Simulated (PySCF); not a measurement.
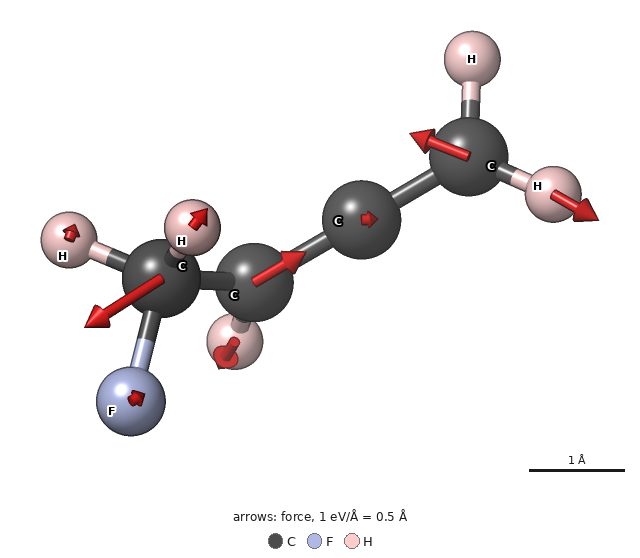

Starting geometry of C₄H₅F with the computed forces as red arrows. The picture is a ball-and-stick view, seen from a free direction.

The start comes from GFN2-xTB. Its atoms were then displaced at random by about 0.01 Å.

Method: PySCF 2.14.0, density-fitted response routines, PBE0-D3(BJ)/def2-SVP geometry optimisation, gas phase. 

Is this structure relaxed? If not, where do the atoms go?

Answer. It isn't relaxed: the largest force vector, on a C atom, is 2.09 eV/Å. The final displacements follow the starting forces only in part (cosine between the two patterns 0.66). The atom that moves furthest after the best rigid fit is a C atom (0.048 Å). Largest moves by element: C 0.048 Å, H 0.033 Å, F 0.024 Å. Among the contacts that change: C–C 1.460 → 1.496 Å, C–H 1.063 → 1.095 Å, C–F 1.398 → 1.374 Å, C–H 1.090 → 1.102 Å. Among the angles between lasting bonds that change: F–C–H 103.1° → 107.7°, C–C–H 115.1° → 110.7°, F–C–H 106.0° → 109.2°. Over 5 geometry steps the energy falls by 0.100 eV.

Run time: the PBE0-D3(BJ)/def2-SVP geometry optimisation behind this (10 atoms in its input) needed 16 s of wall time on one thread of Arm Neoverse V1, with a peak memory of 0.38 GiB. The host was shared with other jobs.
